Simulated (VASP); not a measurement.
# Where the states of chlorine lie on Mo(110)

One chlorine atom for every 4 surface atoms of Mo(110), relaxed over four sites of a slab three layers thick. Computed with PBE in VASP (a plane-wave cutoff of 320 eV and 5 × 5 × 1 k-points). The lines show the states on the chlorine atom, the grey areas the mean over the Mo atoms of the surface layer.

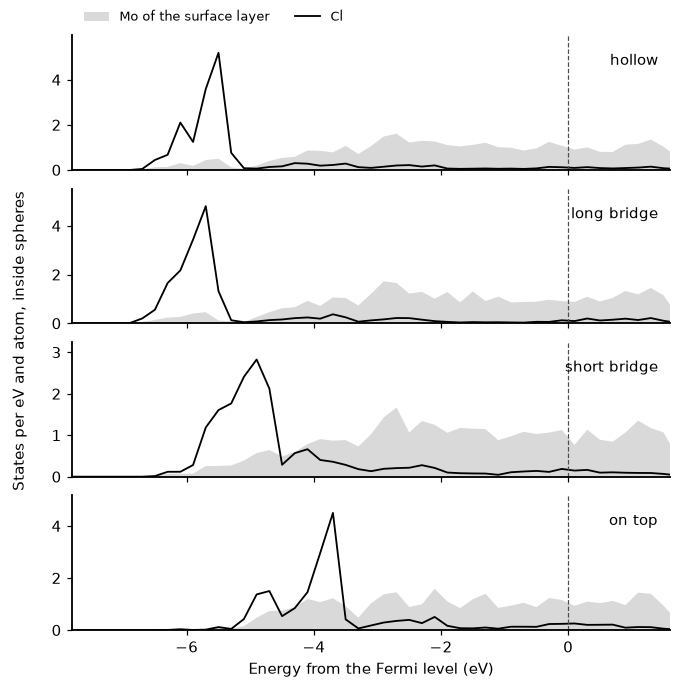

| site | energy above the lowest (eV) | shortest Cl–Mo distance (Å) | centre of the Cl states from −8 to 0 eV (eV) |
| --- | --- | --- | --- |
| hollow | 0.00 | 2.50 | −5.2 |
| long bridge | 0.17 | 2.48 | −5.4 |
| short bridge | 0.23 | 2.48 | −4.5 |
| on top | 0.78 | 2.30 | −3.7 |

Of these sites the hollow site has the lowest energy, 0.17 eV below the next, long bridge. The centre of the chlorine states between −8 and 0 eV moves from −5.4 eV (long bridge) to −3.7 eV (on top).

Measured cost of the runs behind these results (VASP, SCF, PBE, Mo12Cl, 13 atoms, k-mesh 5×5×1, cutoff 320 eV): 4 runs, 52 to 89 s each, on 4 MPI ranks of AMD EPYC 7R43 (Zen 3), shared host.
